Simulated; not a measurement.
# Simulated STM of Cu(111)-(√3×√3)R30°-C, hcp site, part 3 of 3

Wanted: filled- and empty-state images of Cu(111)-(√3×√3)R30°-C, hcp site.

Plane-wave DFT, PBE, built-in PAW (the session's first sound run).

So far, work function, upper face (eV): step 2 (relaxation) 5.49; step 3 (band densities for the images) 5.50.

## (4) Another functional: hamiltonian.xc = "rpbe"

This step: plane-wave DFT, RPBE, built-in PAW; Tersoff-Hamann images, but for the change named below.

The geometry is kept and the functional is RPBE; other changes against the main runs: but for the change named below files.

The input, input.yaml:

```yaml
crystal:
  lattice:
    - [4.4213289857, 0.0, 0.0]
    - [2.2106644929, 3.8289832201, 0.0]
    - [0.0, 0.0, 24.7782981627]
  atoms:
    - { symbol: Cu, position: [-1.7e-09, 0.0, 0.3430421228] }
    - { symbol: Cu, position: [0.333333335, 0.3333333317, 0.3430421228] }
    - { symbol: Cu, position: [0.6666666667, 0.6666666683, 0.3430421228] }
    - { symbol: Cu, position: [0.0, 0.6666666667, 0.4271574425] }
    - { symbol: Cu, position: [0.3333333333, 0.0, 0.4271574425] }
    - { symbol: Cu, position: [0.6666666667, 0.3333333333, 0.4271574425] }
    - { symbol: Cu, position: [0.0, 0.3333333333, 0.5108316745] }
    - { symbol: Cu, position: [0.3333333333, 0.6666666667, 0.5108316745] }
    - { symbol: Cu, position: [0.6666666667, 0.0, 0.513543334] }
    - { symbol: Cu, position: [0.0424858606, 0.0, 0.5991290306] }
    - { symbol: Cu, position: [0.2908474727, 0.3758191939, 0.5991290306] }
    - { symbol: Cu, position: [0.6666666667, 0.6241808061, 0.5991290306] }
    - { symbol: C, position: [0.6666666667, 1.0, 0.6291740732] }
kpoints:
  mp_grid: { grid: [18, 18, 1] }
hamiltonian:
  xc: rpbe
scf:
  occupations: { method: fermi_dirac, width: 0.05 }
  convergence: { dr2_threshold: 1.0e-09 }
  n_extra_bands: 26
efield:
  axis: 3
  dipole_correction: true
  ramp_position: 0.97
  ramp_width: 0.06
output:
  band_densities: [{ e_range: [-0.5, 0] }, { e_range: [0, 0.5] }]
  write_potential: true
  write_density: true
  volumetric_format: npy
```

The run is started by

```console
$ dft run input.yaml --threads 4 --pin off --max-ram 12288MiB --backend cpu --events-out ev --progress --plain --runs-dir out
```

Numbers of over 12 decimals in the logs are rounded to 6 here.

The log of the run:

```text
[...]
Crystal: 13 atoms, lattice volume = 419.477 Å³
Basis set: ecut = 420 eV, 8261 PW (Γ)
Bands: 142, of which v1, the nominal top of the filled ones, is band 116 counted from 1 (115 counted from 0)
Symmetry: 6 space group operations
[...]
k-points: 37 of 324 (time reversal used)
[...]
SCF iter   1: F=—  HF=-79811.176223 eV  |F-HF|=—  |Δ(HF+E_count)|=         —  Δρ=7.93e-3  dr2=1.56e0  ethr=1.77e-3  p=-0.022 e·Å  D=-9.50e-3 V/Å  ΔV_dip=0.24 eV  dr2_dipole=5.81e-1  V_vac-E_F(+/−)=4.99/4.75 eV  ⟨swp⟩=7.1  Hψ=22077  notcnv=0  defer=425
[...]
SCF iter  14: F=-79811.119173 eV  HF=-79811.119173 eV  |F-HF|=5.97e-10  |Δ(HF+E_count)|=  5.97e-10  Δρ=3.72e-7  dr2=5.40e-10  ethr=1.00e-12  p=-0.065 e·Å  D=-2.80e-2 V/Å  ΔV_dip=0.69 eV  dr2_dipole=3.20e-12  V_vac-E_F(+/−)=5.36/4.66 eV  ⟨swp⟩=4.0  Hψ=13009  notcnv=0
SCF 1 converged in 14 iterations: F = -79811.119173 eV  dr2 = 5.40e-10
[...]
SCF converged after 14 iterations
Free energy (F): -79811.119173 eV
[...]
Internal energy: -79811.087103 eV  (E = F + TS)
E sigma→0 (E₀):  -79811.103138 eV
Entropy (-TS):   -0.032070 eV (-2.467 meV/atom)
Fermi energy:    2.679190 eV
Dipole field:    D = -0.027988 V/Å  (p = -0.064882 e·Å, saw-weighted, corrected)
Work function:   Φ+ = 5.3585 eV   Φ− = 4.6650 eV
[...]
--- Band table (eV; the first three rows and the last of 37) ---
  k-point 0: bands = [... 112 lower, 1.9450, 2.2154, 2.2154, 4.0468, 4.8081, 5.8669, 6.1245, 6.1245, ... 22 higher]
  k-point 1: bands = [... 112 lower, 2.0280, 2.1451, 2.2205, 4.1047, 4.8523, 5.2882, 5.6433, 5.7853, ... 22 higher]
  k-point 2: bands = [... 112 lower, 1.9318, 2.2315, 2.2716, 4.2032, 4.4404, 4.9771, 5.0918, 5.2227, ... 22 higher]
  k-point 36: bands = [... 112 lower, 1.1077, 1.1129, 1.3438, 1.8080, 1.8080, 2.6741, 3.6093, 3.6093, ... 22 higher]
--- Band densities, each state counted as filled ---
  window                                       electrons  max residual (eV)  cut levels
  e_range: [-0.5, 0]                            2.376543             3.0e-6           0
  e_range: [0, 0.5]                             1.666667             7.6e-5           0
```

Elapsed: 2.1 min, on 4 threads of Arm Neoverse V1, shared host; peak memory 3 GiB.

Numbers from this step:

```
energy at zero smearing        : -79811.1031 eV
work function, upper face      : 5.359 eV
work function, lower face      : 4.665 eV
dipole along the normal        : -0.06488 e·Å
decay constant at -0.5 V       : 1.407 Å⁻¹
decay constant at +0.5 V       : 1.272 Å⁻¹
step between the vacuum levels : 0.6935 eV
```

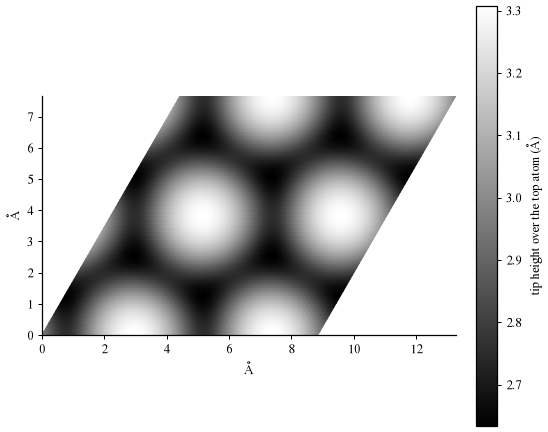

Tip height over the top atom over a1 and a2. Constant current at the density 2.375e-05 e/Å^3, sample bias -0.5 V. The cell is repeated, with its origin at the lower left corner.

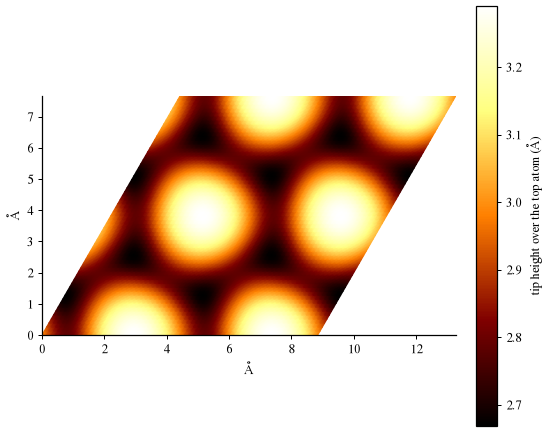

Tip height over the top atom over a1 and a2. Constant current at the density 1.233e-05 e/Å^3, sample bias +0.5 V. The cell is repeated, with its origin at the lower left corner.

The work function comes to 5.36 eV, -0.14 eV from the first level.

## (5) Another functional: hamiltonian.xc = "r2scan"

This step: plane-wave DFT, r2SCAN, built-in PAW; Tersoff-Hamann images, but for the change named below.

The geometry is kept and the functional is r2SCAN; other changes against the main runs: but for the change named below files and cutoff 420 → 500.

input.yaml, as its differences from that of step 4:

```diff
@@ -22,3 +22,3 @@
 hamiltonian:
-  xc: rpbe
+  xc: r2scan
 scf:
```

The log of the run:

```text
[...]
Crystal: 13 atoms, lattice volume = 419.477 Å³
Basis set: ecut = 500 eV, 10543 PW (Γ), exchange–correlation on 144×144×768 points (64 copies of the dense FFT grid, shifted against one another)
Bands: 142, of which v1, the nominal top of the filled ones, is band 116 counted from 1 (115 counted from 0)
Symmetry: 6 space group operations
[...]
k-points: 37 of 324 (time reversal used)
[...]
SCF iter   1: F=—  HF=-79820.520529 eV  |F-HF|=—  |Δ(HF+E_count)|=         —  Δρ=2.44e-2  dr2=2.13e0  dr2_τ=6.72e-2  ethr=1.77e-3  p=-0.022 e·Å  D=-9.50e-3 V/Å  ΔV_dip=0.24 eV  dr2_dipole=3.79e-1  V_vac-E_F(+/−)=5.44/5.21 eV  ⟨swp⟩=7.5  Hψ=22251  notcnv=0  defer=425
[...]
SCF iter  19: F=-79820.298416 eV  HF=-79820.298416 eV  |F-HF|=5.97e-10  |Δ(HF+E_count)|=  3.35e-10  Δρ=1.81e-7  dr2=2.56e-10  dr2_τ=4.34e-13  ethr=1.00e-12  p=-0.068 e·Å  D=-2.95e-2 V/Å  ΔV_dip=0.73 eV  dr2_dipole=9.29e-12  V_vac-E_F(+/−)=5.60/4.87 eV  ⟨swp⟩=5.6  Hψ=12660  notcnv=0
SCF 1 converged in 19 iterations: F = -79820.298416 eV  dr2 = 2.56e-10
[...]
SCF converged after 19 iterations
an eigenvalue changed by more than its tolerance at an iteration that met the thresholds in force, so the SCF went on 2 times, its first undamped step at iteration 15: the last check found none over its tolerance
Free energy (F): -79820.298416 eV
[...]
Internal energy: -79820.267528 eV  (E = F + TS)
E sigma→0 (E₀):  -79820.282972 eV
Entropy (-TS):   -0.030888 eV (-2.376 meV/atom)
Fermi energy:    2.411187 eV
Dipole field:    D = -0.029483 V/Å  (p = -0.068347 e·Å, saw-weighted, corrected)
Work function:   Φ+ = 5.5986 eV   Φ− = 4.8680 eV
[...]
--- Band table (eV; the first three rows and the last of 37) ---
  k-point 0: bands = [... 112 lower, 1.6706, 1.9083, 1.9083, 3.8742, 4.7080, 5.7318, 5.9994, 5.9994, ... 22 higher]
  k-point 1: bands = [... 112 lower, 1.7487, 1.8402, 1.9131, 3.9343, 4.7522, 5.1354, 5.4993, 5.6438, ... 22 higher]
  k-point 2: bands = [... 112 lower, 1.6164, 1.9232, 1.9992, 4.0380, 4.2506, 4.8471, 4.9503, 5.0656, ... 22 higher]
  k-point 36: bands = [... 112 lower, 0.7472, 0.7525, 1.0112, 1.5011, 1.5011, 2.4127, 3.3861, 3.3861, ... 22 higher]
--- Band densities, each state counted as filled ---
  window                                       electrons  max residual (eV)  cut levels
  e_range: [-0.5, 0]                            2.166667             3.8e-6           0
  e_range: [0, 0.5]                             1.419753             4.5e-4           0
```

Elapsed: 5.1 min, on 4 threads; peak memory 4.4 GiB.

This step gave:

```
energy at zero smearing        : -79820.2830 eV
work function, upper face      : 5.599 eV
work function, lower face      : 4.868 eV
dipole along the normal        : -0.06835 e·Å
decay constant at -0.5 V       : 1.448 Å⁻¹
decay constant at +0.5 V       : 1.328 Å⁻¹
step between the vacuum levels : 0.7305 eV
```

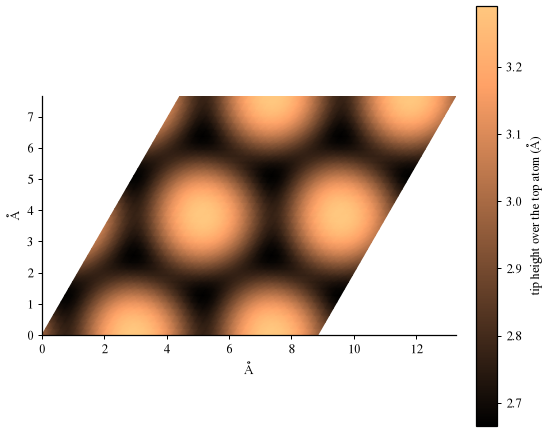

Tip height over the top atom over a1 and a2. Constant current at the density 1.842e-05 e/Å^3, sample bias -0.5 V. The cell is repeated, with its origin at the lower left corner.

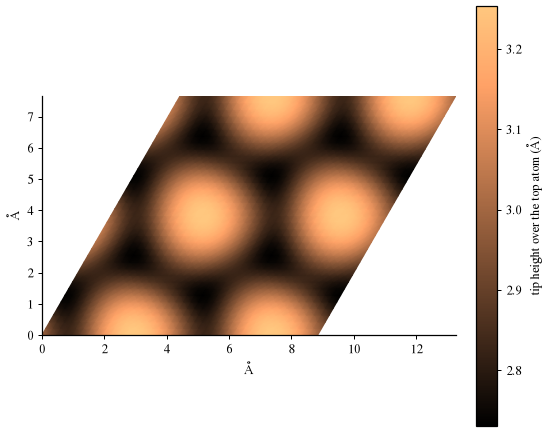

Tip height over the top atom over a1 and a2. Constant current at the density 7.641e-06 e/Å^3, sample bias +0.5 V. The cell is repeated, with its origin at the lower left corner.

The work function comes to 5.60 eV, +0.10 eV from the first level.

## (6) The same run with other settings

This step: plane-wave DFT, PBE, built-in PAW; Tersoff-Hamann images.

A run with a changed input: it repeats the earlier run that gave the images with kpoints.mp_grid.grid from [18, 18, 1] to [4, 4, 1]; its output block differs too.

input.yaml, as its differences from that of step 5:

```diff
@@ -20,5 +20,5 @@
 kpoints:
-  mp_grid: { grid: [18, 18, 1] }
+  mp_grid: { grid: [4, 4, 1] }
 hamiltonian:
-  xc: r2scan
+  xc: pbe
 scf:
```

The log of the run:

```text
[...]
Crystal: 13 atoms, lattice volume = 419.477 Å³
Basis set: ecut = 420 eV, 8261 PW (Γ)
Bands: 142, of which v1, the nominal top of the filled ones, is band 116 counted from 1 (115 counted from 0)
Symmetry: 6 space group operations
[...]
k-points: 4 of 16 (time reversal used)
[...]
SCF iter   1: F=—  HF=-79747.236955 eV  |F-HF|=—  |Δ(HF+E_count)|=         —  Δρ=7.66e-3  dr2=2.36e0  ethr=1.77e-3  p=-0.022 e·Å  D=-9.50e-3 V/Å  ΔV_dip=0.24 eV  dr2_dipole=8.38e-1  V_vac-E_F(+/−)=5.13/4.89 eV  ⟨swp⟩=7.2  Hψ=2416  notcnv=0  defer=47
[...]
SCF iter  17: F=-79747.152418 eV  HF=-79747.152418 eV  |F-HF|=1.73e-9  |Δ(HF+E_count)|=  7.57e-10  Δρ=1.76e-7  dr2=2.53e-10  ethr=1.00e-12  p=-0.079 e·Å  D=-3.41e-2 V/Å  ΔV_dip=0.85 eV  dr2_dipole=8.73e-12  V_vac-E_F(+/−)=5.61/4.76 eV  ⟨swp⟩=3.0  Hψ=1226  notcnv=0
SCF 1 converged in 17 iterations: F = -79747.152418 eV  dr2 = 2.53e-10
[...]
SCF converged after 17 iterations
Free energy (F): -79747.152418 eV
[...]
Internal energy: -79747.097314 eV  (E = F + TS)
E sigma→0 (E₀):  -79747.124866 eV
Entropy (-TS):   -0.055104 eV (-4.239 meV/atom)
Fermi energy:    2.488203 eV
Dipole field:    D = -0.034111 V/Å  (p = -0.079076 e·Å, saw-weighted, corrected)
Work function:   Φ+ = 5.6066 eV   Φ− = 4.7614 eV
[...]
--- Band table (eV) ---
  k-point 0: bands = [... 112 lower, 1.7740, 2.1347, 2.1347, 3.9606, 4.7088, 5.7556, 5.9686, 5.9686, ... 22 higher]
  k-point 1: bands = [... 112 lower, 1.3985, 2.0978, 2.5133, 2.8551, 3.4137, 3.8160, 3.9697, 4.4267, ... 22 higher]
  k-point 2: bands = [... 112 lower, 1.2268, 1.4372, 1.7516, 2.3708, 2.6693, 3.0148, 3.2006, 3.6048, ... 22 higher]
  k-point 3: bands = [... 112 lower, 1.0967, 1.3776, 1.4078, 1.9406, 2.3436, 2.3919, 3.3840, 3.9554, ... 22 higher]
--- Band densities, each state counted as filled ---
  window                                       electrons  max residual (eV)  cut levels
  e_range: [-0.5, 0]                            2.875000             6.3e-7           0
  e_range: [0, 0.5]                             1.875000             2.4e-5           0
```

Wall time 16 s (4 threads); peak memory 1.2 GiB.

| quantity | this run | earlier run | difference |
| --- | --- | --- | --- |
| work function, upper face (eV) | 5.607 | 5.503 | 0.10 |
| work function, lower face (eV) | 4.761 | 4.835 | -0.074 |
| dipole along the normal (e·Å) | -0.07908 | -0.06251 | -0.017 |
| decay constant at -0.5 V (Å⁻¹) | 1.428 | 1.423 | 0.0050 |
| corrugation at -0.5 V, setpoint from 3 Å (Å) | 0.4168 | 0.6732 | -0.26 |
| decay constant at +0.5 V (Å⁻¹) | 1.247 | 1.296 | -0.049 |
| corrugation at +0.5 V, setpoint from 3 Å (Å) | 0.8287 | 0.5910 | 0.24 |

What moves beyond 0.01 in its unit (for the dipole 0.5 % and 5e-5 e·Å, for corrugations under 0.1 Å a tenth of their size): dipole along the normal (-0.0166 e·Å), corrugation at -0.5 V, setpoint from 3 Å (-0.256 Å), corrugation at +0.5 V, setpoint from 3 Å (+0.238 Å), work function, upper face (+0.103 eV) and work function, lower face (-0.0736 eV), among others.

The change shows in the results, which are not taken further.

## (7) The same run with other settings

An input spoilt on purpose, to show how the run answers: it repeats the earlier run that gave the images with kpoints.mp_grid from mp_grid to mp_grids, and scf.max_iter set to 60; its output block differs too.

input.yaml, as its differences from that of step 6:

```diff
@@ -20,3 +20,3 @@
 kpoints:
-  mp_grid: { grid: [4, 4, 1] }
+  mp_grids: { grid: [18, 18, 1] }
 hamiltonian:
@@ -27,2 +27,3 @@
   n_extra_bands: 26
+  max_iter: 60
 efield:
```

The log of the run:

```text
Error: YAML parse error: error: line 21 column 3: unknown field `mp_grids`, expected one of mp_grid, list, band_path, initial_grid, further_shifts
  --> <input>:21:3
   |
19 |     - { symbol: C, position: [0.6666666667, 1.0, 0.6291740732] }
20 | kpoints:
21 |   mp_grids: { grid: [18, 18, 1] }
   |   ^ unknown field `mp_grids`, expected one of mp_grid, list, band_path, initial_grid, further_shifts
22 | hamiltonian:
23 |   xc: pbe
   |
```

The job ended after 0.02 s (4 threads; peak memory 0.02 GiB).

The input was rejected at the start.

The program's message: “Error: YAML parse error: error: line 21 column 3: unknown field `mp_grids`, expected one of mp_grid, list, band_path, initial_grid, further_shifts”

A key was misspelt on purpose.

## (8) What came out

```
work function                                                       : 5.50 eV
filled states, sample bias -0.1 V, setpoint the mean density at 3 Å : corrugation 0.83 Å, highest over C
filled states, sample bias -0.1 V, setpoint the mean density at 5 Å : corrugation 0.58 Å, highest over C
filled states, sample bias -0.5 V, setpoint the mean density at 3 Å : corrugation 0.67 Å, highest over C
filled states, sample bias -0.5 V, setpoint the mean density at 5 Å : corrugation 0.37 Å, highest over C
filled states, sample bias -1 V, setpoint the mean density at 3 Å   : corrugation 0.56 Å, highest over C
filled states, sample bias -1 V, setpoint the mean density at 5 Å   : corrugation 0.30 Å, highest over C
empty states, sample bias +0.1 V, setpoint the mean density at 3 Å  : corrugation 0.47 Å, highest over C
empty states, sample bias +0.1 V, setpoint the mean density at 5 Å  : corrugation 0.13 Å, highest over C
empty states, sample bias +0.5 V, setpoint the mean density at 3 Å  : corrugation 0.59 Å, highest over C
empty states, sample bias +0.5 V, setpoint the mean density at 5 Å  : corrugation 0.23 Å, highest over C
empty states, sample bias +1 V, setpoint the mean density at 3 Å    : corrugation 0.66 Å, highest over C
empty states, sample bias +1 V, setpoint the mean density at 5 Å    : corrugation 0.34 Å, highest over C
```

**Reading.** The bright spots lie over C in the filled states and over C in the empty states, with corrugations from 0.13 to 0.83 Å. Between 3 and 5 Å the density falls as exp(−2κz) with κ from 1.26 to 1.46 Å⁻¹, so the current drops by a factor of 12 to 18 per ångström. Windows of 0.1 eV or less hold few states of the mesh, so their images are sensitive to sampling. The Tersoff-Hamann model takes an s-wave tip and leaves out forces between tip and sample. The in-plane cell was held at the value typed in, not relaxed.

[Logs are printed without paths, hosts, clocks, repeated set-up lines and the standing remarks that a program may print on its own settings, such as how far it seeks lower states.]

[Hosts, paths, dates, database ids (printed as entryN), source tags and the programs' standing remarks are cut or masked in the printed files.]
